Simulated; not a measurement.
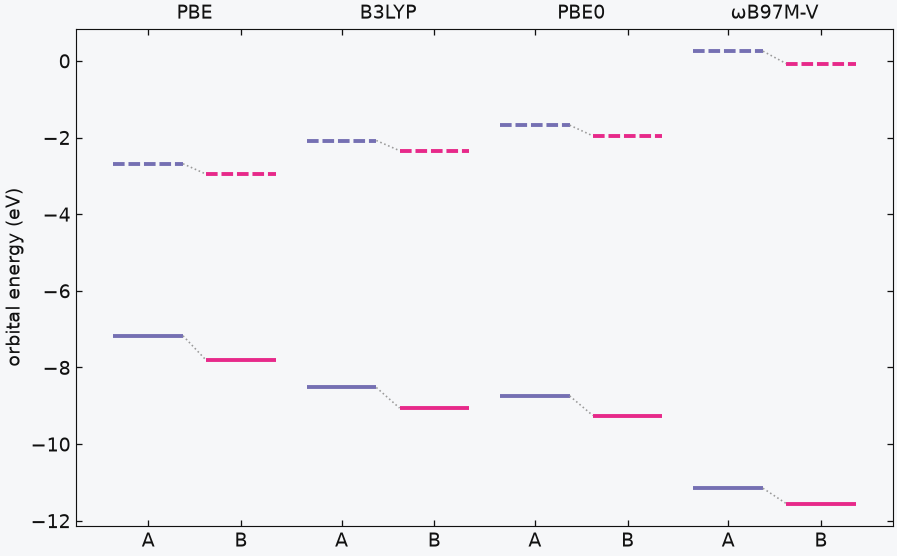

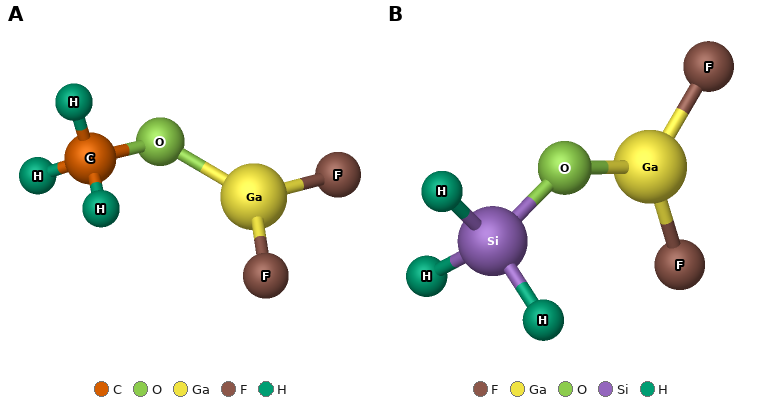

One change: A, CH₃F₂GaO (SMILES C[O][Ga]([F])[F]), becomes B, GaSiH₃OF₂ (SMILES [F][Ga]([F])[O][SiH3]). CH₃ on O is replaced by SiH₃. HOMO (solid) and LUMO (dashed) computed in def2-TZVPP at PBE0-D4/def2-TZVP geometries, both minima by their frequencies, gas phase. Empty levels above zero depend strongly on the basis.

> What does the change do to HOMO and LUMO?

PBE: the HOMO falls by 0.64 eV, the LUMO falls by 0.27 eV, and the separation goes from 4.49 to 4.86 eV. B3LYP: the HOMO falls by 0.54 eV, the LUMO falls by 0.27 eV, and the separation goes from 6.44 to 6.72 eV. PBE0: the HOMO falls by 0.51 eV, the LUMO falls by 0.28 eV, and the separation goes from 7.07 to 7.30 eV. ωB97M-V: the HOMO falls by 0.40 eV, the LUMO falls by 0.32 eV, and the separation goes from 11.41 to 11.48 eV.

> Do the functionals agree on the effect?

They agree on the direction for both levels; the HOMO shift lies between −0.64 and −0.40 eV and the LUMO shift between −0.32 and −0.27 eV, while the separations themselves differ by up to 6.9 eV between functionals.

Known limits of this run: one conformer of each flexible molecule.
